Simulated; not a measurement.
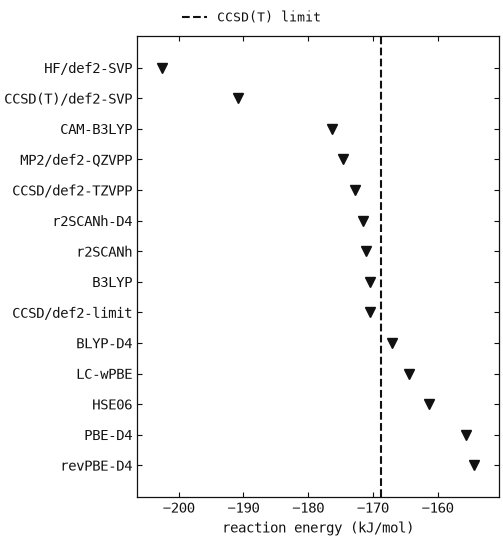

Electronic reaction energy of CH₇BOSi (C[SiH2]BO) + Si₂H₆O (O[SiH2][SiH3]) → BSi₂H₇O₂ (OBO[SiH2][SiH3]) + CH₆Si (C[SiH3]) (SMILES in brackets) at several levels (functionals in def2-TZVPP unless a basis is named), isolated molecules at PBE0-D4 triple-zeta geometries, minima by their frequencies, no zero-point or thermal terms. The line is frozen-core CCSD(T) at the basis limit (MP2 extrapolated from triple and quadruple zeta, plus CCSD(T) less MP2 in a smaller set). No dispersion term is added to CAM-B3LYP, r2SCANh, B3LYP, LC-wPBE and HSE06. The distance of HF/def2-SVP, CCSD(T)/def2-SVP, MP2/def2-QZVPP and CCSD/def2-TZVPP to the limit includes basis error.

What do zero-point energy and temperature add?

Zero-point change −1.7 kJ/mol; at 298.15 K and 1 bar the CCSD(T) limit plus thermal terms gives an enthalpy of reaction of −171.6 and a free energy of −164.8 kJ/mol (harmonic PBE0-D4 modes, ideal gas).

Give the values.

| level | kJ/mol | less CCSD(T) limit |
| --- | --- | --- |
| HF/def2-SVP | −202.6 | −33.8 |
| CCSD(T)/def2-SVP | −190.9 | −22.1 |
| CAM-B3LYP | −176.3 | −7.5 |
| MP2/def2-QZVPP | −174.7 | −5.9 |
| CCSD/def2-TZVPP | −172.7 | −4.0 |
| r2SCANh-D4 | −171.5 | −2.7 |
| r2SCANh | −171.1 | −2.3 |
| B3LYP | −170.4 | −1.7 |
| CCSD/def2-limit | −170.4 | −1.6 |
| BLYP-D4 | −167.1 | 1.6 |
| LC-wPBE | −164.4 | 4.4 |
| HSE06 | −161.3 | 7.5 |
| PBE-D4 | −155.6 | 13.1 |
| revPBE-D4 | −154.4 | 14.4 |
| CCSD(T) limit | −168.8 | 0.0 |

Note: one conformer of each flexible molecule.
